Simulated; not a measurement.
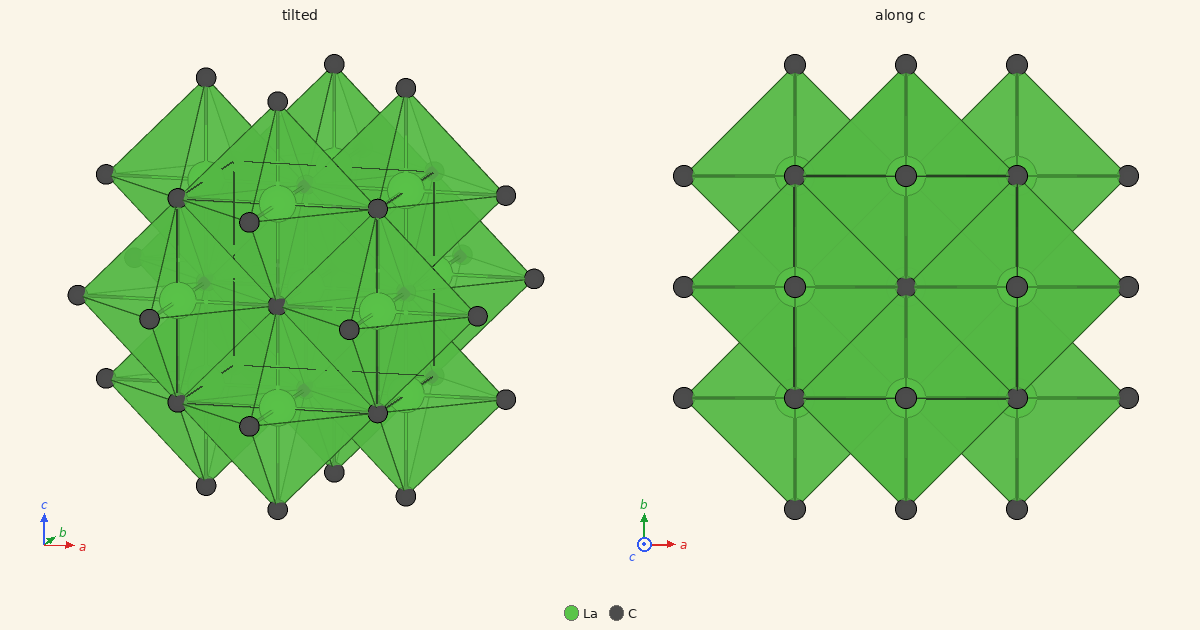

The figure gives a polyhedral picture of the atoms, viewed slightly off an axis and along the c axis. The parallelepiped is the conventional unit cell. Some atoms of the next cells are drawn as well.

LaC, rock salt (NaCl type), space group Fm-3m (No. 225), a = 5.433 Å, b = 5.433 Å, c = 5.433 Å, α = 90.00°, β = 90.00°, γ = 90.00°. The initial geometry was a structure type filled with these elements by a generator (whether the compound takes this form wasn't checked). Earlier steps of the study may have refined or changed the cell and positions. An electronic-structure calculation with the program was run on it.

This one geometry was computed with an electronic-structure code (DFT, plane waves, PAW) at five levels of theory: PBE with spin-orbit coupling, LDA, PBEsol, PBE and r2SCAN.

Which level gives the highest pressure at this volume, and what does that say about its equilibrium volume?

Answer. Highest: r2SCAN (0.5 GPa), which points to the largest equilibrium volume. Lowest, with the smallest volume: LDA (-5.7 GPa). Levels within 0.5 GPa of each other can't be told apart.

How does the band gap change with the level of theory?

Answer. All levels give a metal.

Collect the results in a table.

Answer.
| level | cutoff (eV) | k-mesh of the run's cell | gap (eV) | pressure (GPa) |
| --- | --- | --- | --- | --- |
| PBE with spin-orbit coupling | 420 | 12×12×12 | metal | -0.3 |
| LDA | 420 | 12×12×12 | metal | -5.7 |
| PBEsol | 420 | 12×12×12 | metal | -3.6 |
| PBE | 420 | 12×12×12 | metal | 0.0 |
| r2SCAN | 500 | 12×12×12 | metal | 0.5 |

Gaps are taken on the k-mesh, the band path or extra points of each run.

Wall times with 2 atoms in the input: PBE single point, 1.3 s; LDA single point, 1.7 s; PBEsol single point, 1.7 s; r2SCAN single point, 3.9 s; PBE single point with spin-orbit coupling, 11 s. They ran on 2 threads of Arm Neoverse V1. Launch command: `dft run input.yaml --threads 2 --pin off --max-ram 2662MiB --backend cpu --events-out ev --progress --plain --runs-dir out`. The times give a sense of scale, and aren't a controlled comparison. The hosts were shared with other jobs. The program was a development build.
